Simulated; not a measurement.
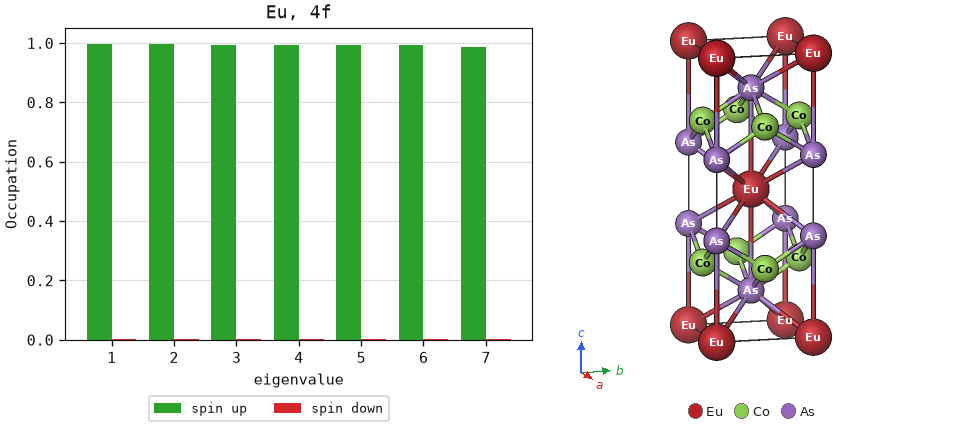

Eigenvalues of the local occupation matrix of the f shell (Löwdin-orthogonalised atomic projectors). The structure is drawn too.

Input of the run:

```
crystal:
  lattice:
    - [-1.9831335313, 1.9831335313, 5.6844303839]
    - [1.9831335313, -1.9831335313, 5.6844303839]
    - [1.9831335313, 1.9831335313, -5.6844303839]
  atoms:
    - { symbol: Eu, position: [0.0, 0.0, 0.0], spin: 7.64 }
    - { symbol: Co, position: [0.75, 0.25, 0.5], spin: 0.62 }
    - { symbol: Co, position: [0.25, 0.75, 0.5], spin: 0.62 }
    - { symbol: As, position: [0.3567964686, 0.3567964686, 0.0] }
    - { symbol: As, position: [0.6432035314, 0.6432035314, 0.0] }
basis:
  ecutwfc: 420
  ecutrho_ratio: 4
kpoints:
  mp_grid: { grid: [6, 6, 6] }
hamiltonian:
  xc: pbe
  hubbard: { sites: [{ species: Eu, l: f, u_eff: 6.0 }] }
scf:
  occupations: { method: gaussian, width: 0.05 }
output:
  forces: true
  stress: true
  eigenvalues: true
  populations: true
  hubbard: { sites: [{ species: Eu, l: f }] }
magnetization:
  spin_polarized: true
```

Command:
```bash
dft run input.yaml --threads 4 --pin off --max-ram 7168MiB --backend cpu --events-out ev --progress --plain --runs-dir out
```

Question: What configuration do these occupations show?

Answer: Counting eigenvalues over 0.6 as filled, Eu has 7 filled f states (f⁷), 7 up and 0 down; the eigenvalues sum to 7.0.

The k mesh is coarse for this system. Spin-orbit coupling is left out, which matters for Eu. Open shells can settle in several states, and this one need not be the lowest.

The PBE+U single point behind this (5 atoms in its input) needed 64 s of wall time on 4 threads of Arm Neoverse V2, with a peak memory of 0.71 GiB. The host was shared, so the time is rough. The program was a development build.
